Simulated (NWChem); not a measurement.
# A workflow on the pair C2H2AlF···CHNO

We compute the energy (singlet C3H3AlFNO, B97-D/def2-SVP), then the energy (singlet C2H2AlF, B97-D/def2-SVP), then a single-point energy (singlet CHNO, B97-D/def2-SVP), then the energy (singlet C2H2AlF, B97-D/def2-SVP), then a single-point energy (singlet CHNO, B97-D/def2-SVP) of C3H3AlFNO and its partners. 

Program for the calculation: NWChem 7.3.0.

### Step 1. The system as given

C3H3AlFNO has 10 atoms, charge 0, and is taken as a singlet. The two molecules were placed rigidly side by side, at 0.85 times their contact distance; the pair isn't optimised.

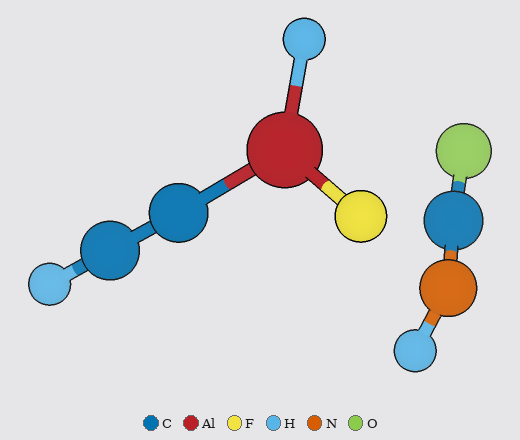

The structure, seen from a chosen angle (carbon blue, aluminium red, fluorine yellow, hydrogen blue, nitrogen orange, oxygen green).

### Step 2. A single-point energy at B97-D/def2-SVP (run 1)

c3h3alfno.nw

```
start c3h3alfno
memory 2200 mb

geometry units bohr noautosym nocenter noautoz
 C   3.12726997 -0.51801173 -1.47266357
 C   1.07691712 -0.19071116 -0.51551729
 Al -2.09234256  0.41645784  1.03141252
 F  -4.37399788 -1.62652507  0.49435235
 H   4.93214739 -0.81450975 -2.32115060
 H  -2.67003184  2.73326207  2.78356658
 N  -2.68395912 -5.07349890  3.57536183
 C  -1.93980387 -3.86125849  5.36143647
 O  -1.47438322 -2.60510085  7.09822706
 H  -1.62278341 -6.24082053  2.52044112
end

basis spherical bse
 * library def2-SVP
end

dft
 xc becke97-d
 grid fine
 convergence energy 1e-08
 iterations 100
 mulliken
 print low
end

task dft
```

On the command line:

```console
nwchem c3h3alfno.nw > c3h3alfno.out
```

What it wrote:

```text
[...]
 d= 0,ls=0.0,diis     1   -587.6425452976 -8.81D+02  2.03D-02  1.41D+00     2.8
[...]
 d= 0,ls=0.0,diis    12   -587.8179239390 -9.55D-09  8.69D-07  2.61D-08    27.1
         Total DFT energy =     -587.817923939044
      One electron energy =    -1393.843314954116
           Coulomb energy =      574.000895266904
    Exchange-Corr. energy =      -61.769764635610
 Nuclear repulsion energy =      293.803428048533
    Dispersion correction =       -0.009167664755
[...]
      Total Density - Mulliken Population Analysis
     ---------------------------------------------
    Atom       Charge   Shell Charges
 -----------   ------   -------------------------------------------------------
    1 C    6     6.26   1.99  0.93  0.68  2.00  0.64  0.02
    2 C    6     5.98   1.99  0.94  0.33  2.00  0.70  0.02
    3 Al  13    12.25   2.00  1.98  0.84  0.07  5.93  0.81  0.35  0.25
    4 F    9     9.36   1.99  1.13  0.80  3.36  2.08  0.00
    5 H    1     1.00   0.76  0.21  0.03
    6 H    1     1.18   0.74  0.43  0.01
    7 N    7     7.09   1.99  1.01  0.38  2.45  1.24  0.02
    8 C    6     5.94   1.99  0.93  0.10  2.04  0.75  0.12
    9 O    8     8.11   1.99  1.13  0.60  2.84  1.53  0.02
   10 H    1     0.83   0.70  0.08  0.05
[...]
```

Run time: 28 s. Hardware: 1 thread of AMD EPYC 7B13 (Zen 3), shared host; peak memory 0.11 GiB.

### Step 3. C2H2AlF: a single-point energy at B97-D/def2-SVP (run 2)

c2h2alf.nw

```
start c2h2alf
title "C2H2AlF"
memory 2200 mb
geometry units bohr noautosym nocenter noautoz
C    3.12726997  -0.51801173  -1.47266357
C    1.07691712  -0.19071116  -0.51551729
Al  -2.09234256   0.41645784   1.03141252
F   -4.37399788  -1.62652507   0.49435235
H    4.93214739  -0.81450975  -2.32115060
H   -2.67003184   2.73326207   2.78356658
end
basis "ao basis" spherical bse
* library def2-SVP
end
dft
xc becke97-d
grid fine
convergence energy 1e-08
iterations 100
mulliken
print low
end
task dft
```

On the command line:

```console
nwchem c2h2alf.nw > c2h2alf.out
```

What it wrote:

```text
[...]
 d= 0,ls=0.0,diis     1   -419.2884143038 -5.39D+02  2.46D-02  6.01D-01     0.9
[...]
 d= 0,ls=0.0,diis    10   -419.3629848777 -9.04D-09  2.76D-06  1.11D-07     7.0
         Total DFT energy =     -419.362984877722
      One electron energy =     -818.175912615360
           Coulomb energy =      319.664223034886
    Exchange-Corr. energy =      -40.601365683832
 Nuclear repulsion energy =      119.753177391215
    Dispersion correction =       -0.003107004632
[...]
      Total Density - Mulliken Population Analysis
     ---------------------------------------------
    Atom       Charge   Shell Charges
 -----------   ------   -------------------------------------------------------
    1 C    6     6.25   1.99  0.93  0.68  2.00  0.64  0.02
    2 C    6     5.98   1.99  0.94  0.32  2.00  0.71  0.02
    3 Al  13    12.23   2.00  1.98  0.84  0.07  5.93  0.81  0.34  0.25
    4 F    9     9.37   1.99  1.12  0.80  3.36  2.08  0.00
    5 H    1     1.00   0.76  0.21  0.03
    6 H    1     1.18   0.74  0.44  0.01
[...]
```

It took 7.8 s on 1 thread of AMD EPYC 7B13 (Zen 3), shared host; peak memory 0.11 GiB.

### Step 4. CHNO: the energy at B97-D/def2-SVP (run 3)

chno.nw

```
start chno
memory stack 880 mb heap 220 mb global 1100 mb
geometry noautosym nocenter noautoz
 N       -1.420290      -2.684780       1.892000
 C       -1.026500      -2.043290       2.837150
 O       -0.780210      -1.378560       3.756220
 H       -0.858740      -3.302500       1.333760
end
basis spherical bse
 * library def2-SVP
end
dft
 xc becke97-d
 grid fine
 convergence energy 1e-08
 maxiter 100
 mulliken
 print low
end
task dft energy
```

On the command line:

```console
nwchem chno.nw > chno.out
```

What it wrote:

```text
[...]
 d= 0,ls=0.0,diis     1   -168.3612031816 -2.28D+02  2.88D-02  7.67D-01     0.4
[...]
 d= 0,ls=0.0,diis    11   -168.4560957125 -9.28D-10  3.42D-07  8.44D-10     2.8
         Total DFT energy =     -168.456095712479
      One electron energy =     -346.649345538761
           Coulomb energy =      139.878435474241
    Exchange-Corr. energy =      -21.165398062998
 Nuclear repulsion energy =       59.480617984594
    Dispersion correction =       -0.000405569555
[...]
      Total Density - Mulliken Population Analysis
     ---------------------------------------------
    Atom       Charge   Shell Charges
 -----------   ------   -------------------------------------------------------
    1 N    7     7.13   1.99  1.00  0.38  2.45  1.29  0.02
    2 C    6     5.92   1.99  0.93  0.11  2.03  0.74  0.12
    3 O    8     8.11   1.99  1.13  0.59  2.84  1.54  0.02
    4 H    1     0.84   0.70  0.09  0.05
[...]
```

It took 3.6 s on 1 thread of AMD EPYC 7B13 (Zen 3), shared host; peak memory 0.1 GiB.

### Step 5. C2H2AlF among ghost functions: a single-point energy at B97-D/def2-SVP (with ghost functions) (run 4)

c2h2alf.nw

```
START c2h2alf
TITLE "C2H2AlF"
memory total 2200 mb

GEOMETRY units angstrom noautosym nocenter noautoz
   C     1.654880   -0.274120   -0.779300
   C     0.569880   -0.100920   -0.272800
   Al   -1.107220    0.220380    0.545800
   F    -2.314620   -0.860720    0.261600
   H     2.609980   -0.431020   -1.228300
   H    -1.412920    1.446380    1.473000
   bqN     -1.420290    -2.684780     1.892000
   bqC     -1.026500    -2.043290     2.837150
   bqO     -0.780210    -1.378560     3.756220
   bqH     -0.858740    -3.302500     1.333760
END

BASIS spherical bse
   C library def2-SVP
   Al library def2-SVP
   F library def2-SVP
   H library def2-SVP
   bqN library N def2-SVP
   bqC library C def2-SVP
   bqO library O def2-SVP
   bqH library H def2-SVP
END

DFT
   xc becke97-d
   grid fine
   convergence energy 1e-08
   maxiter 100
   mulliken
   print low
END

TASK dft energy
```

On the command line:

```console
nwchem c2h2alf.nw > c2h2alf.out
```

What it wrote:

```text
[...]
 d= 0,ls=0.0,diis     1   -419.2904498957 -5.39D+02  1.49D-02  6.01D-01     2.5
[...]
 d= 0,ls=0.0,diis    12   -419.3651319716 -4.58D-10  7.31D-08  7.67D-11    25.1
         Total DFT energy =     -419.365131971596
      One electron energy =     -818.138082929223
           Coulomb energy =      319.619592168869
    Exchange-Corr. energy =      -40.596720182520
 Nuclear repulsion energy =      119.753185975902
    Dispersion correction =       -0.003107004623
[...]
      Total Density - Mulliken Population Analysis
     ---------------------------------------------
    Atom       Charge   Shell Charges
 -----------   ------   -------------------------------------------------------
    1 C    6     6.25   1.99  0.93  0.68  2.00  0.64  0.02
    2 C    6     5.98   1.99  0.94  0.33  2.00  0.70  0.02
    3 Al  13    12.22   2.00  1.98  0.84  0.07  5.93  0.81  0.33  0.25
    4 F    9     9.36   1.99  1.13  0.80  3.36  2.08  0.00
    5 H    1     1.00   0.76  0.21  0.03
    6 H    1     1.18   0.74  0.44  0.01
    7 X    0     0.01   0.00 -0.00 -0.00 -0.00  0.01  0.00
    8 X    0     0.01   0.00 -0.00  0.00 -0.00  0.01 -0.00
    9 X    0     0.00   0.00 -0.00  0.00 -0.00 -0.00 -0.00
   10 X    0     0.00  -0.00  0.00 -0.00
[...]
```

It took 26 s on 1 thread of AMD EPYC 7B13 (Zen 3), shared host; peak memory 0.11 GiB.

### Step 6. CHNO among ghost functions: the energy at B97-D/def2-SVP (with ghost functions) (run 5)

chno.nw

```
start chno
title "CHNO"
memory total 2200 mb

geometry units au noautosym nocenter noautoz
  N     -2.68395912    -5.07349890     3.57536183
  C     -1.93980387    -3.86125849     5.36143647
  O     -1.47438322    -2.60510085     7.09822706
  H     -1.62278341    -6.24082053     2.52044112
  bqC      3.127270    -0.518012    -1.472664
  bqC      1.076917    -0.190711    -0.515517
  bqAl    -2.092343     0.416458     1.031413
  bqF     -4.373998    -1.626525     0.494352
  bqH      4.932147    -0.814510    -2.321151
  bqH     -2.670032     2.733262     2.783567
end

basis spherical bse
  N library def2-SVP
  C library def2-SVP
  O library def2-SVP
  H library def2-SVP
  bqC library C def2-SVP
  bqAl library Al def2-SVP
  bqF library F def2-SVP
  bqH library H def2-SVP
end

dft
  xc becke97-d
  grid fine
  convergence energy 1e-08
  iterations 100
  mulliken
  print low
end

task dft
```

On the command line:

```console
nwchem chno.nw > chno.out
```

What it wrote:

```text
[...]
 d= 0,ls=0.0,diis     1   -168.3626044547 -2.28D+02  1.18D-02  7.69D-01     2.3
[...]
 d= 0,ls=0.0,diis    11   -168.4577120383 -9.59D-10  1.35D-07  7.62D-10    21.6
         Total DFT energy =     -168.457712038287
      One electron energy =     -346.601229713466
           Coulomb energy =      139.823411174749
    Exchange-Corr. energy =      -21.160101725541
 Nuclear repulsion energy =       59.480613795619
    Dispersion correction =       -0.000405569648
[...]
      Total Density - Mulliken Population Analysis
     ---------------------------------------------
    Atom       Charge   Shell Charges
 -----------   ------   -------------------------------------------------------
    1 N    7     7.13   1.99  1.01  0.39  2.45  1.27  0.02
    2 C    6     5.89   1.99  0.93  0.09  2.03  0.73  0.12
    3 O    8     8.11   1.99  1.13  0.60  2.84  1.53  0.02
    4 H    1     0.84   0.70  0.09  0.05
    5 X    0    -0.00  -0.00  0.00 -0.00  0.00 -0.00 -0.00
    6 X    0     0.00   0.00 -0.00  0.00 -0.00 -0.00 -0.00
    7 X    0     0.03  -0.00 -0.00 -0.00  0.01 -0.00  0.00  0.02  0.00
    8 X    0     0.00  -0.00  0.00 -0.00  0.00  0.00 -0.00
    9 X    0    -0.00  -0.00 -0.00 -0.00
   10 X    0    -0.00  -0.00 -0.00 -0.00
[...]
```

Wall time 23 s (1 thread of AMD EPYC 7B13 (Zen 3), shared host); peak memory 0.11 GiB.

### Step 7. Results

| quantity | value |
| --- | --- |
| run 1, B97-D/def2-SVP: total energy | -587.81792 Eh |
| run 1, B97-D/def2-SVP: dispersion energy | -24.07 kJ/mol |
| C2H2AlF: total energy | -419.36298 Eh |
| C2H2AlF: dispersion energy | -8.16 kJ/mol |
| CHNO: total energy | -168.45610 Eh |
| CHNO: dispersion energy | -1.06 kJ/mol |
| C2H2AlF among ghost functions: total energy | -419.36513 Eh |
| C2H2AlF among ghost functions: dispersion energy | -8.16 kJ/mol |
| CHNO among ghost functions: total energy | -168.45771 Eh |
| CHNO among ghost functions: dispersion energy | -1.06 kJ/mol |
| interaction energy of the rigid parts C2H2AlF and CHNO (parts in their own basis; closest atoms 2.60 Å apart) | 0.031 eV |
| interaction energy of the rigid parts C2H2AlF and CHNO (parts in the whole basis, counterpoise; closest atoms 2.60 Å apart) | 0.134 eV |

The interaction energy of the rigid parts C2H2AlF and CHNO (parts in their own basis; closest atoms 2.60 Å apart) is 0.03 eV (3.0 kJ/mol): the parts repel at this shape. Without counterpoise this holds the superposition error of the basis. The interaction energy of the rigid parts C2H2AlF and CHNO (parts in the whole basis, counterpoise; closest atoms 2.60 Å apart) is 0.13 eV (12.9 kJ/mol): the parts repel at this shape. The basis-set superposition error is 9.9 kJ/mol. Mulliken charges (run 1, B97-D/def2-SVP) run from -0.36 on F4 to +0.75 on Al3; they depend strongly on the basis.
